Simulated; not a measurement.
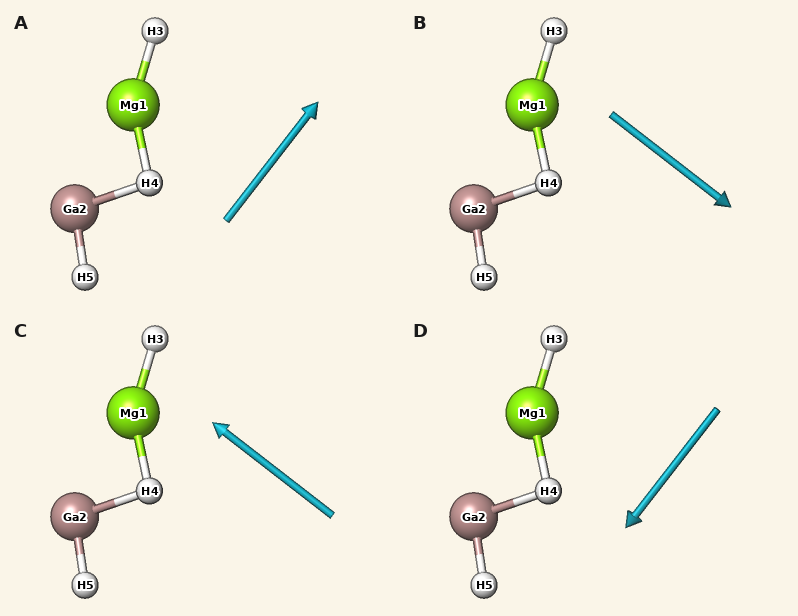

The same molecule four times, each with an arrow. Computed geometry: PBE-D4/def2-SVP optimisation. No frequency run is at hand to confirm it as a minimum. Properties computed with RKS PBE-D4/def2-SVP.

### Which arrow points along the dipole moment, from the negative to the positive end?

D. The dipole moment is 0.43 D; it points from the side of H3 to the side of H5 (the outermost atoms at the two ends).

Run time: the run behind this (5 atoms in its input) took 7.5 s on 2 threads of Arm Neoverse V1. The host was shared, and the program was a development build.
